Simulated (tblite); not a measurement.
## Geometry relaxation of C4H12N2Si

- system: C4H12N2Si, SMILES CNN([SiH3])C1CC1
- method: GFN2-xTB geometry optimisation, gas phase (tblite 0.8.0)

It belongs to a series of runs on one base structure; here: sBu replaced by SiH3.

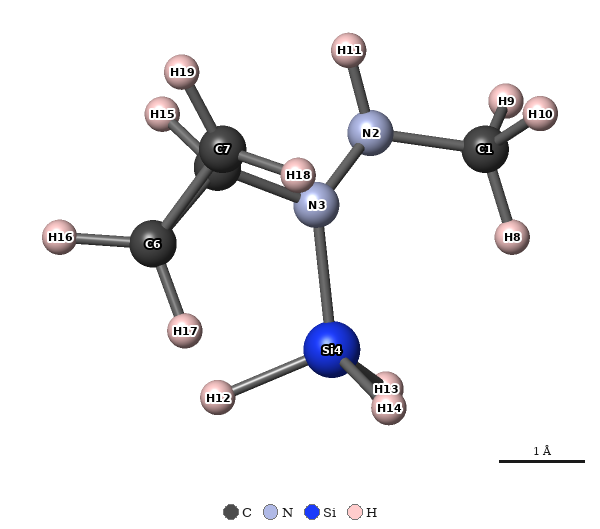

The input geometry (ball-and-stick view, seen at a tilt; atoms are numbered from 1 in the order of the input). Bond lengths as drawn: C–C 1.49 to 1.51 Å, C–H 1.10 to 1.12 Å, C–N 1.41 to 1.42 Å, H–N 1.05 Å, H–Si 1.46 to 1.48 Å, N–N 1.36 Å and N–Si 1.74 Å.

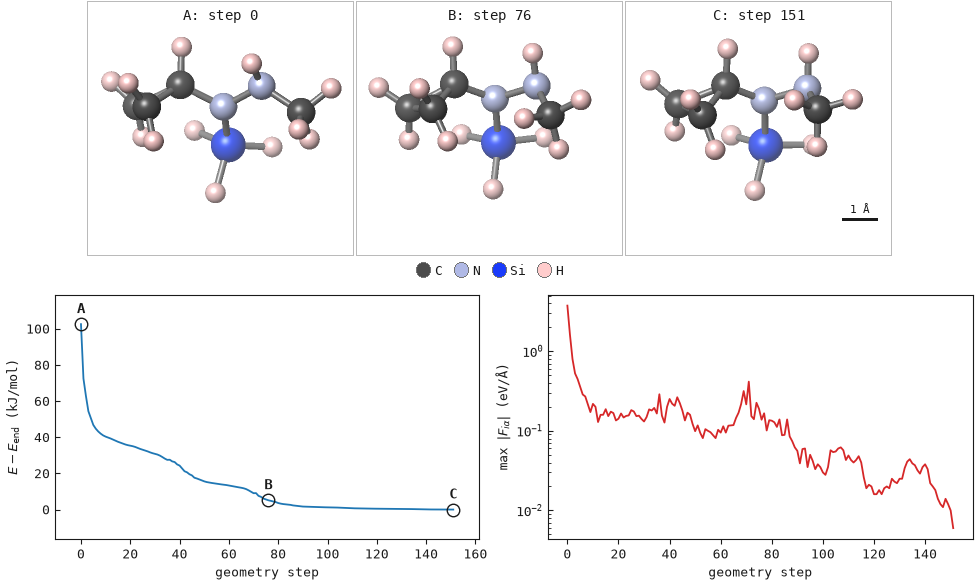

Frames of the relaxation (ball-and-stick view, seen at a tilt) above the curves, on which the letters mark them (steps are counted from 0).

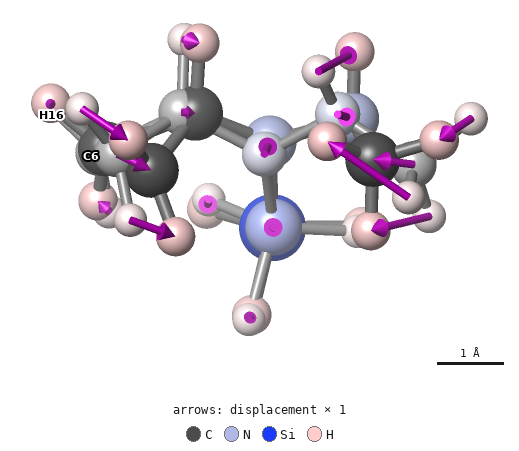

Start (faint) and end (solid) with the displacements as pink arrows, at true length (ball-and-stick view, seen at a tilt). The two geometries are laid on each other by the best rigid fit. H10 moves most after the best rigid fit: 1.52 Å. Largest moves by element: H 1.52 Å, C 0.76 Å, N 0.65 Å, Si 0.42 Å. Among the contacts that change: N2–N3 1.360 → 1.413 Å, C1–N2 1.407 → 1.453 Å, C1–H9 1.122 → 1.089 Å, C6–H16 1.112 → 1.080 Å. Among the angles that change: N3–Si4–H13 117.7° → 103.7°, Si4–N3–C5 117.1° → 126.4°, N2–C1–H8 116.1° → 108.0°. After 151 geometry steps the energy has fallen by 102.6 kJ/mol. The largest force component goes from 3.7 to 0.006 eV/Å. (Atoms are counted from 1 in the order of the input.)

These pictures come from the run below.

**Input**
```
{"job": {"kind": "relax", "xc": "GFN2-xTB", "basis": "xTB"}, "charge": 0, "multiplicity": 1}
C     -2.414200    -0.785600    -0.700300
N     -1.088600    -0.538900    -1.101000
N     -0.211600     0.033500    -0.233000
Si    -0.686500     1.441500     0.671400
C      1.177400    -0.160000    -0.443400
C      2.196100     0.467800     0.473400
C      1.921400    -1.002200     0.531200
H     -2.887600    -0.004000    -0.085100
H     -3.039900    -0.934300    -1.620200
H     -2.496600    -1.735800    -0.118900
H     -0.611100    -1.347800    -1.566700
H      0.376600     2.439300     0.486400
H     -1.925800     2.107700     0.286400
H     -0.752900     1.239500     2.140800
H      1.476300    -0.133300    -1.510800
H      3.118900     0.856100    -0.010400
H      1.766800     1.142300     1.230100
H      1.430200    -1.357500     1.462900
H      2.641300    -1.719200     0.099500
```

The first line tells a small driver script what to run in tblite; the rest is the geometry in Å.

Command:
```bash
OMP_NUM_THREADS=1 python <driver script> task.json out
```

**Log**
```
step      E/eV     max force
  0    -603.75825    4.121
  1    -604.07002    1.620
  2    -604.16948    0.812
  3    -604.25755    0.536
  4    -604.29658    0.519
  5    -604.33626    0.389
  6    -604.35759    0.385
  7    -604.37365    0.305
  8    -604.38617    0.258
  9    -604.39619    0.199
 10    -604.40317    0.221
 11    -604.40850    0.200
 12    -604.41379    0.150
 13    -604.42016    0.210
 14    -604.42684    0.188
 15    -604.43267    0.207
 16    -604.43779    0.201
 17    -604.44306    0.204
 18    -604.44820    0.171
 19    -604.45212    0.157
 20    -604.45501    0.173
 21    -604.45807    0.181
 22    -604.46236    0.191
 23    -604.46799    0.207
 24    -604.47359    0.209
 25    -604.47806    0.246
 26    -604.48224    0.241
 27    -604.48753    0.186
 28    -604.49324    0.166
 29    -604.49803    0.144
 30    -604.50181    0.183
 31    -604.50580    0.218
 32    -604.51188    0.253
 33    -604.52016    0.250
 34    -604.52921    0.244
 35    -604.53638    0.204
 36    -604.53565    0.319
 37    -604.54516    0.189
 38    -604.54898    0.170
 39    -604.56247    0.319
 40    -604.56917    0.361
 41    -604.58574    0.303
 42    -604.60172    0.211
 43    -604.60776    0.329
 44    -604.61882    0.305
 45    -604.62541    0.241
 46    -604.63888    0.184
 47    -604.64318    0.181
 48    -604.64894    0.191
 49    -604.65411    0.169
 50    -604.65966    0.129
 51    -604.66367    0.124
 52    -604.66652    0.101
 53    -604.66879    0.105
 54    -604.67099    0.137
 55    -604.67333    0.115
 56    -604.67547    0.106
 57    -604.67724    0.108
 58    -604.67884    0.094
 59    -604.68082    0.115
 60    -604.68354    0.125
 61    -604.68657    0.122
 62    -604.68928    0.109
 63    -604.69164    0.140
 64    -604.69395    0.151
 65    -604.69634    0.139
 66    -604.69942    0.146
 67    -604.70406    0.192
 68    -604.71116    0.253
 69    -604.71929    0.325
 70    -604.72759    0.238
 71    -604.72696    0.574
 72    -604.74273    0.200
 73    -604.74842    0.158
 74    -604.75824    0.262
 75    -604.76343    0.241
 76    -604.76806    0.169
 77    -604.77154    0.197
 78    -604.77474    0.127
 79    -604.77839    0.195
 80    -604.78384    0.204
 81    -604.78734    0.194
 82    -604.78982    0.121
 83    -604.79118    0.174
 84    -604.79270    0.097
 85    -604.79451    0.118
 86    -604.79757    0.154
 87    -604.79936    0.107
 88    -604.80126    0.087
 89    -604.80322    0.072
 90    -604.80412    0.066
 91    -604.80478    0.049
 92    -604.80510    0.063
 93    -604.80546    0.061
 94    -604.80585    0.048
 95    -604.80641    0.064
 96    -604.80700    0.054
 97    -604.80759    0.052
 98    -604.80806    0.052
 99    -604.80838    0.039
100    -604.80859    0.031
101    -604.80878    0.034
102    -604.80902    0.044
103    -604.80938    0.060
104    -604.80992    0.061
105    -604.81060    0.061
106    -604.81132    0.067
107    -604.81204    0.064
108    -604.81276    0.061
109    -604.81341    0.051
110    -604.81389    0.050
111    -604.81424    0.044
112    -604.81456    0.044
113    -604.81492    0.050
114    -604.81534    0.053
115    -604.81573    0.046
116    -604.81598    0.027
117    -604.81612    0.023
118    -604.81622    0.025
119    -604.81632    0.025
120    -604.81644    0.020
121    -604.81655    0.022
122    -604.81667    0.021
123    -604.81679    0.022
124    -604.81690    0.023
125    -604.81700    0.023
126    -604.81712    0.021
127    -604.81724    0.027
128    -604.81738    0.030
129    -604.81752    0.029
130    -604.81766    0.029
131    -604.81779    0.031
132    -604.81797    0.041
133    -604.81822    0.055
134    -604.81854    0.059
135    -604.81889    0.045
136    -604.81918    0.040
137    -604.81941    0.033
138    -604.81964    0.038
139    -604.81992    0.048
140    -604.82028    0.045
141    -604.82061    0.035
142    -604.82083    0.024
143    -604.82093    0.024
144    -604.82101    0.025
145    -604.82109    0.020
146    -604.82118    0.017
147    -604.82124    0.012
148    -604.82128    0.016
149    -604.82131    0.013
150    -604.82133    0.011
151    -604.82135    0.007
```

**Trajectory as extended XYZ (Å, eV, eV/Å), 6 of the 152 frames kept, from step=0 to step=151**
```
19
Properties=species:S:1:pos:R:3:forces:R:3 step=0 energy=-603.75825
C    -2.4142   -0.7856   -0.7003   -1.4190  -1.4200   0.2690
N    -1.0886   -0.5389   -1.1010   -0.1030  -1.1790  -3.7380
N    -0.2116    0.0335   -0.2330    1.0820   2.5850   3.0220
Si   -0.6865    1.4415    0.6714    0.3170   0.3880   0.1250
C     1.1774   -0.1600   -0.4434   -0.0510   0.2640  -0.6350
C     2.1961    0.4678    0.4734    0.0680   0.7640  -0.3610
C     1.9214   -1.0022    0.5312    0.6860  -0.9860   0.5020
H    -2.8876   -0.0040   -0.0851    0.5790  -0.1340  -0.4390
H    -3.0399   -0.9343   -1.6202    0.4850   0.2400   0.6400
H    -2.4966   -1.7358   -0.1189   -0.2260   0.2060   0.0540
H    -0.6111   -1.3478   -1.5667   -0.8090   0.5460   0.6160
H     0.3766    2.4393    0.4864   -0.2330   0.1990  -0.0760
H    -1.9258    2.1077    0.2864   -0.0570  -0.1730  -0.1400
H    -0.7529    1.2395    2.1408   -0.0790  -0.3060  -0.1770
H     1.4763   -0.1333   -1.5108   -0.2390  -0.4830   0.5160
H     3.1189    0.8561   -0.0104   -0.7550  -0.4060   0.5150
H     1.7668    1.1423    1.2301    0.7740  -0.8110  -0.2050
H     1.4302   -1.3575    1.4629    0.2150   0.2110  -1.0240
H     2.6413   -1.7192    0.0995   -0.2350   0.4960   0.5360
19
Properties=species:S:1:pos:R:3:forces:R:3 step=30 energy=-604.50181
C    -2.3197   -0.8787   -0.6372    0.0400   0.0540  -0.0150
N    -1.0964   -0.3306   -1.1952    0.0370   0.0540   0.0070
N    -0.2115    0.2677   -0.2103    0.0340   0.0240   0.0270
Si   -0.7460    1.6512    0.6737    0.0000   0.0440  -0.0300
C     1.1491   -0.0958   -0.4252   -0.0160  -0.0350   0.0180
C     2.2582    0.3413    0.4802   -0.0780   0.0430  -0.0330
C     1.8448   -1.0994    0.4605   -0.0480  -0.0380   0.0050
H    -2.8951   -0.0675   -0.1970    0.0260  -0.0240   0.0590
H    -2.8955   -1.2667   -1.4791    0.0760  -0.1310   0.1020
H    -2.1750   -1.6596    0.1246    0.0290   0.0300  -0.1130
H    -0.5568   -1.0836   -1.6196   -0.0930  -0.0240  -0.0170
H     0.1287    2.8125    0.5246    0.1230  -0.0010  -0.0100
H    -2.0589    2.0004    0.1497   -0.0550   0.0410  -0.0130
H    -0.8602    1.3297    2.1082    0.0500  -0.0830  -0.0290
H     1.3967   -0.1569   -1.4861    0.0340   0.0730   0.0430
H     3.2028    0.6171    0.0336   -0.0470   0.0010  -0.0310
H     2.0138    0.9172    1.3574   -0.0630   0.0200   0.0080
H     1.3123   -1.4612    1.3248   -0.0560  -0.0450   0.0110
H     2.4992   -1.8276    0.0050    0.0070  -0.0040   0.0120
19
Properties=species:S:1:pos:R:3:forces:R:3 step=60 energy=-604.68354
C    -1.9631   -1.0619   -0.4363    0.0480  -0.0930   0.0690
N    -1.2144   -0.0833   -1.2170    0.0170  -0.0380  -0.0260
N    -0.1978    0.5948   -0.4898   -0.0710  -0.0010  -0.0280
Si   -0.6941    1.8547    0.5752   -0.0120  -0.0400  -0.0210
C     1.0845   -0.0127   -0.5253   -0.0270  -0.0060  -0.0050
C     2.0701    0.1943    0.5773    0.0340  -0.0100   0.0120
C     1.4841   -1.1694    0.3597    0.0240   0.0050   0.0630
H    -2.8278   -0.5700    0.0055   -0.0340   0.0920   0.0410
H    -2.3117   -1.8604   -1.0843   -0.0620  -0.0290  -0.0860
H    -1.3808   -1.5092    0.3743    0.0710  -0.0070  -0.0380
H    -0.7676   -0.5454   -2.0089   -0.0040   0.0950   0.0530
H     0.3212    2.9081    0.5470    0.0230  -0.0120  -0.0230
H    -1.9944    2.2743    0.0806   -0.0220   0.0180  -0.0640
H    -0.8403    1.4068    1.9717   -0.0100  -0.0210   0.0880
H     1.4836   -0.0465   -1.5416    0.0420  -0.0080   0.0310
H     3.1024    0.3750    0.3194    0.0100  -0.0360  -0.0300
H     1.7413    0.7417    1.4466    0.0030  -0.0170  -0.0150
H     0.7862   -1.5352    1.0976   -0.0120   0.0580   0.0000
H     2.1087   -1.9465   -0.0591   -0.0190   0.0490  -0.0190
19
Properties=species:S:1:pos:R:3:forces:R:3 step=91 energy=-604.80478
C    -1.7804   -1.1985   -0.4808    0.0150   0.0330   0.0270
N    -1.2703   -0.0277   -1.1774    0.0200  -0.0260   0.0070
N    -0.2077    0.6363   -0.5198   -0.0140   0.0120   0.0170
Si   -0.7397    1.8816    0.5499   -0.0020   0.0030   0.0070
C     1.0396   -0.0489   -0.5028   -0.0330  -0.0070   0.0010
C     2.0760    0.2253    0.5378    0.0010  -0.0020  -0.0030
C     1.3705   -1.0968    0.5324   -0.0020   0.0010  -0.0130
H    -2.0437   -0.8946    0.5322    0.0090  -0.0220  -0.0240
H    -2.6858   -1.5257   -0.9899    0.0280  -0.0090  -0.0390
H    -1.0716   -2.0349   -0.4302   -0.0270  -0.0070  -0.0080
H    -0.9579   -0.2912   -2.1124   -0.0130   0.0200   0.0050
H     0.3473    2.8520    0.6751    0.0330  -0.0100  -0.0020
H    -1.9145    2.4421   -0.1018   -0.0030  -0.0360   0.0020
H    -1.0911    1.4099    1.9068    0.0150   0.0190  -0.0170
H     1.4105   -0.2405   -1.5121   -0.0380  -0.0200   0.0240
H     3.1074    0.2592    0.2201    0.0030   0.0130   0.0130
H     1.8367    0.9170    1.3280    0.0010   0.0070   0.0040
H     0.6462   -1.2794    1.3120    0.0340   0.0280   0.0080
H     1.9188   -1.9759    0.2255   -0.0270   0.0020  -0.0080
19
Properties=species:S:1:pos:R:3:forces:R:3 step=121 energy=-604.81655
C    -1.7635   -1.2430   -0.5549   -0.0070   0.0010  -0.0120
N    -1.3028   -0.0016   -1.1533    0.0090  -0.0080  -0.0030
N    -0.2409    0.6258   -0.4641    0.0080  -0.0010  -0.0040
Si   -0.7177    1.9088    0.5848    0.0140  -0.0080  -0.0150
C     0.9939   -0.0801   -0.4657    0.0050   0.0100   0.0040
C     2.0801    0.2305    0.5117   -0.0040  -0.0040  -0.0020
C     1.3586   -1.0809    0.6029   -0.0080   0.0060  -0.0070
H    -2.0736   -1.0285    0.4664   -0.0070  -0.0020   0.0150
H    -2.6271   -1.5848   -1.1232   -0.0050  -0.0030   0.0040
H    -1.0103   -2.0415   -0.5374   -0.0030   0.0100  -0.0020
H    -1.0071   -0.1746   -2.1149    0.0040   0.0080  -0.0040
H     0.3850    2.8738    0.6109   -0.0160  -0.0030   0.0050
H    -1.9257    2.4372   -0.0311    0.0000  -0.0120   0.0060
H    -0.9963    1.4967    1.9748    0.0090  -0.0080   0.0010
H     1.3094   -0.3325   -1.4801    0.0020  -0.0010   0.0150
H     3.0982    0.2381    0.1520   -0.0070   0.0050   0.0020
H     1.8797    0.9618    1.2774    0.0130  -0.0070  -0.0080
H     0.6733   -1.2134    1.4262    0.0010   0.0140  -0.0050
H     1.8768   -1.9825    0.3100   -0.0080   0.0030   0.0090
19
Properties=species:S:1:pos:R:3:forces:R:3 step=151 energy=-604.82135
C    -1.7753   -1.2173   -0.6024   -0.0040   0.0000   0.0000
N    -1.2888    0.0169   -1.1946    0.0020   0.0030  -0.0010
N    -0.2276    0.6309   -0.4915    0.0020   0.0000   0.0010
Si   -0.7076    1.8611    0.6188   -0.0020   0.0010   0.0050
C     0.9910   -0.1033   -0.4641    0.0050   0.0040  -0.0020
C     2.0989    0.2418    0.4763   -0.0010   0.0010  -0.0060
C     1.3420   -1.0396    0.6639    0.0010   0.0010   0.0010
H    -2.1101   -0.9952    0.4101    0.0020  -0.0020   0.0000
H    -2.6270   -1.5561   -1.1901    0.0000  -0.0010   0.0000
H    -1.0283   -2.0206   -0.5606    0.0000   0.0010   0.0010
H    -0.9811   -0.1583   -2.1518    0.0020   0.0000   0.0000
H     0.3220    2.9035    0.5923    0.0000  -0.0010  -0.0040
H    -1.9933    2.3064    0.1062    0.0000   0.0010   0.0010
H    -0.8472    1.4079    2.0174   -0.0030  -0.0020  -0.0020
H     1.2862   -0.4256   -1.4637   -0.0030  -0.0010   0.0020
H     3.1109    0.1945    0.1021   -0.0040   0.0000   0.0010
H     1.9350    1.0293    1.1930    0.0000  -0.0060  -0.0010
H     0.6599   -1.0923    1.4985   -0.0020   0.0010   0.0010
H     1.8305   -1.9747    0.4327    0.0030  -0.0020   0.0010
```

**Key numbers**

- outcome: converged
- total energy: −604.8214 eV
- hardware: 1 CPU thread, shared host
- wall time: 1.6 s
- peak memory: 0.18 GiB

Hardware used: one thread of Arm Neoverse N1. The machine was shared with other jobs.
